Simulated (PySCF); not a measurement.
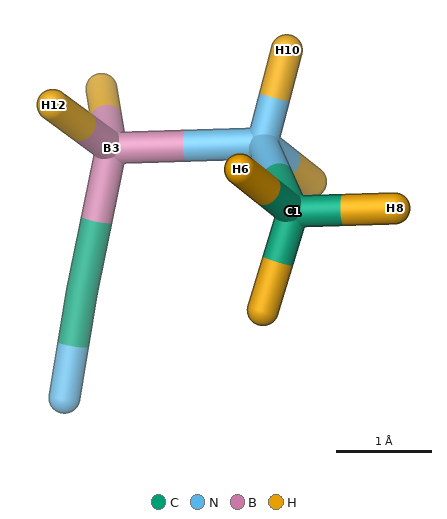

*The structure (stick view, seen at a tilt; atoms are numbered from 1 in the order of the input).*

Bond lengths as drawn: B–C 1.55 Å, B–H 1.19 Å, B–N 1.64 Å, C–H 1.09 Å, C–N 1.15 to 1.46 Å and H–N 1.02 Å.

## NMR shielding calculation of C2H7BN2

- system: C2H7BN2, SMILES C[NH2+][BH2-]C#N
- method: GIAO PBE0/pcseg-1 NMR shielding, non-relativistic, gas phase (PySCF 2.14.0)

The geometry comes from this level: GFN2-xTB. It belongs to a series of runs on one base structure; here: PBE0/pcseg-1; level_shift 0.1. Figures and captions count atoms from 1; the log counts them from 0 in places.

The input:
```
{"job": {"kind": "nmr", "xc": "PBE0", "basis": "pcseg-1", "pop": false, "scf": {"level_shift": 0.1}}, "charge": 0, "multiplicity": 1}
C     -1.239983    -0.577389    -0.299288
N     -0.413506     0.109358     0.692959
B      0.905542     0.863045     0.064217
C      1.750443    -0.273976    -0.565478
N      2.347011    -1.146331    -1.018782
H     -1.604610     0.148183    -1.023861
H     -0.623685    -1.304107    -0.825887
H     -2.088510    -1.087719     0.160514
H     -0.063580    -0.557365     1.377113
H     -0.954578     0.817273     1.182484
H      1.470167     1.371914     0.982830
H      0.516487     1.636430    -0.752849
```

The first line tells a small driver script what to run in PySCF; the rest is the geometry in Å.

Run as:
```bash
OMP_NUM_THREADS=1 python <driver script> task.json out
```

Log:
```
final grid: 93216 points
cycle   1  E = -214.4373855194  dE =  4.053e-01  |g| = 3.913e-01  |ddm| = 3.162e+00
cycle   2  E = -214.4203739774  dE =  1.701e-02  |g| = 5.523e-01  |ddm| = 8.201e-01
cycle   3  E = -214.4834186383  dE = -6.304e-02  |g| = 7.074e-02  |ddm| = 3.263e-01
cycle   4  E = -214.4848509905  dE = -1.432e-03  |g| = 2.624e-02  |ddm| = 9.441e-02
cycle   5  E = -214.4849955186  dE = -1.445e-04  |g| = 7.689e-03  |ddm| = 2.182e-02
cycle   6  E = -214.4850074765  dE = -1.196e-05  |g| = 2.145e-03  |ddm| = 6.571e-03
cycle   7  E = -214.4850084942  dE = -1.018e-06  |g| = 5.324e-04  |ddm| = 1.870e-03
cycle   8  E = -214.4850085609  dE = -6.673e-08  |g| = 9.629e-05  |ddm| = 4.905e-04
cycle   9  E = -214.4850085634  dE = -2.503e-09  |g| = 1.960e-05  |ddm| = 1.167e-04
cycle  10  E = -214.4850085636  dE = -1.324e-10  |g| = 6.371e-06  |ddm| = 3.184e-05
level shift removed, Fock matrix diagonalised once more
converged SCF energy = -214.4850085636

GIAO shielding tensors (ppm)
atom      isotropic    diamagn.    paramagn.     s11        s22        s33       span
  0 C      163.337     247.142     -83.805    140.920    151.727    197.365     56.445
  1 N      229.900     319.406     -89.506    218.985    223.694    247.021     28.035
  2 B      132.495     190.635     -58.140    118.184    124.427    154.872     36.688
  3 C       65.493     263.316    -197.823    -48.204    -45.400    290.083    338.287
  4 N      -43.564     337.675    -381.240   -215.119   -193.855    278.281    493.401
  5 H       29.270      29.733      -0.463     25.419     27.199     35.190      9.770
  6 H       28.215      30.707      -2.492     23.424     28.486     32.734      9.311
  7 H       29.275      28.708       0.566     24.512     26.986     36.326     11.815
  8 H       29.180      32.367      -3.187     23.161     25.863     38.515     15.355
  9 H       29.319      31.239      -1.921     22.360     25.995     39.601     17.240
 10 H       29.472      29.224       0.248     26.109     28.932     33.375      7.266
 11 H       29.678      29.870      -0.192     26.673     29.328     33.032      6.359
```

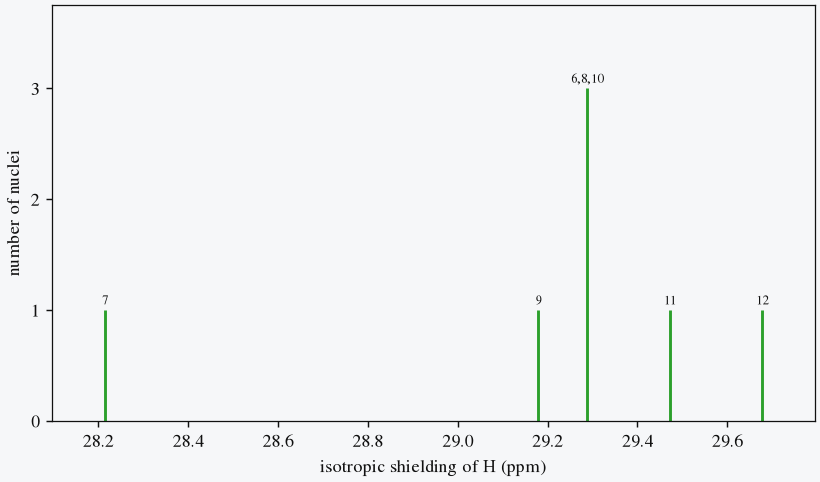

*Isotropic shieldings of the hydrogen nuclei in this fixed geometry, labelled by atom number; shielding grows to the right, so chemical shift grows to the left.*

The least shielded is H7 (28.2 ppm), the most shielded H12 (29.7 ppm).

Summary:

| quantity | value |
| --- | --- |
| outcome | converged |
| total energy | −214.485009 hartree |
| HOMO | −8.09 eV |
| LUMO | −0.08 eV |
| dipole moment | 7.44 D |
| isotropic shielding, C | 65.5 to 163.3 ppm |
| isotropic shielding, N | −43.6 to 229.9 ppm |
| isotropic shielding, B | 132.5 ppm |
| isotropic shielding, H | 28.2 to 29.7 ppm |
| hardware | 1 CPU thread, shared host |
| wall time | 4.2 s |
| peak memory | 0.55 GiB |

Remarks:

Settings chosen away from the usual ones: PBE0/pcseg-1; level_shift 0.1.

Hardware: one thread of AMD EPYC 9R14. The machine was shared with other jobs.
